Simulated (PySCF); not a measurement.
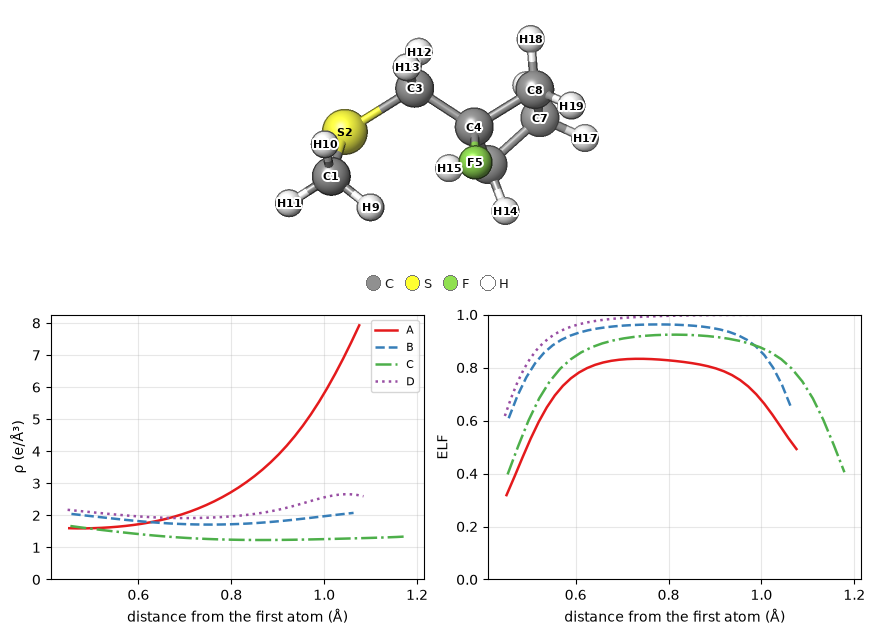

Figure. C6H11FS. Total electron density and ELF along straight lines between neighbouring atoms. The curves leave out the atomic cores. The structure is drawn too.

Geometry: GFN2-xTB.

All numbers below come from PBE0/pcSseg-1, SCF density, gas phase, non-relativistic in PySCF 2.14.0.

Input file:

```
{"job": {"xc": "PBE0", "basis": "pcSseg-1", "kind": "nmr", "pop": true}, "charge": 0, "multiplicity": 1}
C      2.878731     0.112529    -0.785260
S      1.474933    -0.858075    -1.398460
C      0.531489    -1.094719     0.145404
C     -0.213314     0.141688     0.618678
F      0.688497     1.006332     1.222910
C     -1.117316     0.818263    -0.419807
C     -2.346385     0.265457     0.320065
C     -1.444412    -0.137692     1.497808
H      2.527269     1.058723    -0.388001
H      3.400825    -0.455880    -0.020583
H      3.530920     0.281794    -1.635636
H     -0.184516    -1.881842    -0.083875
H      1.220513    -1.439086     0.917630
H     -1.037401     1.901796    -0.373929
H     -0.967526     0.485511    -1.444309
H     -2.792319    -0.589096    -0.183392
H     -3.124076     0.988968     0.549929
H     -1.541711    -1.154387     1.871697
H     -1.494003     0.558966     2.331563
```

Command:

```sh
OMP_NUM_THREADS=1 python ens_run.py task.json out
```

Which curve belongs to which contact (C–C, C–F, C–H and C–S)? The first atom named is at distance zero.

Answer. Curve A: C–F (1.39 Å): ρ is about 2 e/Å³ halfway, with its minimum of 1.6 e/Å³ about 0.5 Å from C; the ELF peaks at about 0.85 between the atoms, as expected for a shared but strongly polarised pair. Curve B: C–C (1.52 Å): ρ is about 1.7 e/Å³ halfway; the ELF peaks at about 0.95 between the atoms; a shared electron pair. Curve C: C–S (1.81 Å): the density is about 1.2 e/Å³ at the midpoint; the ELF peaks at about 0.90 between the atoms (localised, covalent bonding). Curve D: C–H (1.08 Å): ρ is about 2 e/Å³ halfway; the ELF climbs to about 1 towards the hydrogen, as it does in any bond to H: a covalent bond by its length.

Run time: the PBE0/pcSseg-1 NMR shielding run behind this (19 atoms in its input) took 74 s on one thread of AMD EPYC, with a peak memory of 0.79 GiB. The host was shared, so the time is rough.
